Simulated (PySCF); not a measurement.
# Spin–spin coupling calculation, with input and output: GaH₅O

- system: GaH₅O
- method: B3LYP/pcJ-1 Ga:pcSseg-1 indirect spin-spin coupling, non-relativistic, gas phase (PySCF 2.14.0)

The geometry comes from this level: PBE0-D3(BJ)/def2-TZVPD.

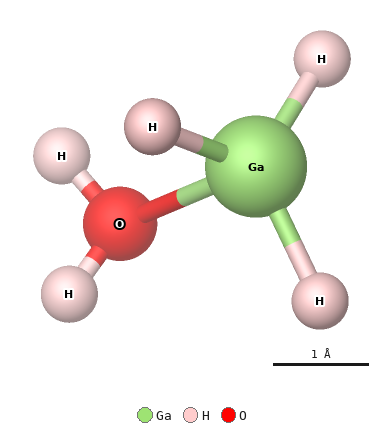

Figure 1. The structure (ball-and-stick view, seen at a tilt). Sticks mark near contacts.

### Input file
```
{"job": {"kind": "j", "xc": "B3LYP", "basis": "pcJ-1"}, "charge": 0, "multiplicity": 1, "parts": [{"atoms": "0-3", "charge": 0, "multiplicity": 1}, {"atoms": "4-6", "charge": 0, "multiplicity": 1}]}
Ga    -0.094056    -0.101180     0.118093
H      1.478024    -0.137647     0.072359
H     -0.894549    -1.147122    -0.758004
H     -0.847431     1.191888     0.606181
O     -0.300649    -1.194195     2.014074
H      0.023926    -2.096552     1.926661
H     -1.228639    -1.262564     2.262000
```

The first line tells a small driver script what to run in PySCF; the rest is the geometry in Å.

Run on 1 CPU thread, shared host.

Run as:
```bash
OMP_NUM_THREADS=1 python <driver script> task.json out
```

### Log
```
coarse grid: 24960 points
cycle   1  E = -2002.8115055095  dE = -6.145e-01  |g| = 1.154e+00  |ddm| = 1.988e+00
cycle   2  E = -2002.6838576270  dE =  1.276e-01  |g| = 1.482e+00  |ddm| = 1.106e+00
cycle   3  E = -2002.9320520229  dE = -2.482e-01  |g| = 1.491e-01  |ddm| = 7.562e-01
cycle   4  E = -2002.9354526407  dE = -3.401e-03  |g| = 6.587e-02  |ddm| = 9.987e-02
cycle   5  E = -2002.9359423007  dE = -4.897e-04  |g| = 6.355e-03  |ddm| = 3.345e-02
cycle   6  E = -2002.9359492905  dE = -6.990e-06  |g| = 5.050e-04  |ddm| = 5.880e-03
final grid: 51360 points
cycle   7  E = -2002.9359486548  dE = -1.369e-08  |g| = 6.026e-04  |ddm| = 1.052e-03
cycle   8  E = -2002.9359485982  dE =  5.658e-08  |g| = 9.223e-04  |ddm| = 9.148e-04
cycle   9  E = -2002.9359487109  dE = -1.127e-07  |g| = 3.870e-05  |ddm| = 4.675e-04
cycle  10  E = -2002.9359487112  dE = -3.797e-10  |g| = 1.959e-05  |ddm| = 5.261e-05
converged SCF energy = -2002.9359487112

Indirect spin-spin couplings (Hz)
  i      j    bonds     total        FC       PSO       DSO        SD
  1 H    2 H    2     28.961    32.927     1.185    -5.177     0.026
  1 H    3 H    2     25.147    29.382     1.259    -5.518     0.024
  1 H    4 O   99     -9.066    -9.166     0.008     0.085     0.008
  1 H    5 H   99     -0.334    -0.289     0.319    -0.387     0.022
  1 H    6 H   99      2.366     3.776     2.074    -3.470    -0.013
  2 H    3 H    2     28.369    32.320     1.179    -5.156     0.026
  2 H    4 O   99     -3.287    -3.421     0.015     0.110     0.008
  2 H    5 H   99     -0.673    -0.769     0.122    -0.058     0.032
  2 H    6 H   99     -0.827    -0.795     0.265    -0.322     0.025
  3 H    4 O   99     -9.125    -9.212    -0.004     0.079     0.013
  3 H    5 H   99      2.574     3.941     2.088    -3.442    -0.013
  4 O    5 H    1    -84.215   -73.029   -10.688    -0.312    -0.186
  4 O    6 H    1    -84.322   -73.136   -10.685    -0.313    -0.188
  5 H    6 H    2     -6.954    -9.367     7.895    -6.263     0.781

== part 1 alone, relaxed ==
coarse grid: 14832 points
cycle   1  E = -1926.4121181445  dE = -6.906e-01  |g| = 1.007e+00  |ddm| = 1.678e+00
cycle   2  E = -1926.3673546134  dE =  4.476e-02  |g| = 1.187e+00  |ddm| = 8.910e-01
cycle   3  E = -1926.4817549428  dE = -1.144e-01  |g| = 6.179e-02  |ddm| = 5.548e-01
cycle   4  E = -1926.4820822405  dE = -3.273e-04  |g| = 2.381e-03  |ddm| = 2.621e-02
cycle   5  E = -1926.4820841377  dE = -1.897e-06  |g| = 6.902e-04  |ddm| = 3.815e-03
final grid: 29408 points
cycle   6  E = -1926.4820583341  dE =  1.788e-08  |g| = 1.076e-03  |ddm| = 1.408e-03
cycle   7  E = -1926.4820582295  dE =  1.046e-07  |g| = 1.621e-03  |ddm| = 1.335e-03
cycle   8  E = -1926.4820584494  dE = -2.199e-07  |g| = 4.689e-05  |ddm| = 6.736e-04
cycle   9  E = -1926.4820584499  dE = -5.052e-10  |g| = 4.239e-07  |ddm| = 6.062e-05
converged SCF energy = -1926.4820584499

Indirect spin-spin couplings (Hz)
  i      j    bonds     total        FC       PSO       DSO        SD
  1 H    2 H    2     42.984    47.259     1.394    -5.709     0.039
  1 H    3 H    2     42.957    47.228     1.393    -5.704     0.039
  2 H    3 H    2     42.976    47.250     1.394    -5.707     0.039

== part 2 alone, relaxed ==
coarse grid: 2328 points
cycle   1  E = -76.3259336769  dE =  1.388e-02  |g| = 7.133e-01  |ddm| = 9.771e-01
cycle   2  E = -76.2352846728  dE =  9.065e-02  |g| = 1.027e+00  |ddm| = 8.169e-01
cycle   3  E = -76.4126860335  dE = -1.774e-01  |g| = 2.627e-02  |ddm| = 4.963e-01
cycle   4  E = -76.4127931153  dE = -1.071e-04  |g| = 4.481e-03  |ddm| = 1.217e-02
cycle   5  E = -76.4127957136  dE = -2.598e-06  |g| = 3.970e-04  |ddm| = 1.735e-03
final grid: 21952 points
cycle   6  E = -76.4283511118  dE = -4.342e-05  |g| = 1.628e-03  |ddm| = 4.687e-03
cycle   7  E = -76.4283510500  dE =  6.178e-08  |g| = 1.313e-03  |ddm| = 1.059e-03
cycle   8  E = -76.4283512802  dE = -2.302e-07  |g| = 5.567e-04  |ddm| = 8.001e-04
cycle   9  E = -76.4283513262  dE = -4.600e-08  |g| = 5.897e-06  |ddm| = 2.330e-04
cycle  10  E = -76.4283513262  dE = -6.381e-12  |g| = 1.103e-06  |ddm| = 4.120e-06
converged SCF energy = -76.4283513262

Indirect spin-spin couplings (Hz)
  i      j    bonds     total        FC       PSO       DSO        SD
  0 O    1 H    1    -70.241   -56.614   -13.275    -0.065    -0.287
  0 O    2 H    1    -70.241   -56.614   -13.275    -0.065    -0.287
  1 H    2 H    2     -7.610   -10.001     8.721    -7.164     0.835
```

### Results in brief

- outcome: converged
- total energy: −2002.935949 hartree
- HOMO: −7.60 eV
- LUMO: −0.80 eV
- dipole moment: 4.04 D
- wall time: 12 s
- peak memory: 0.63 GiB

Spin–orbit coupling is left out, which matters for the heavy atoms.

Hardware used: one thread of Intel Xeon Platinum 8259CL. The machine was shared with other jobs.
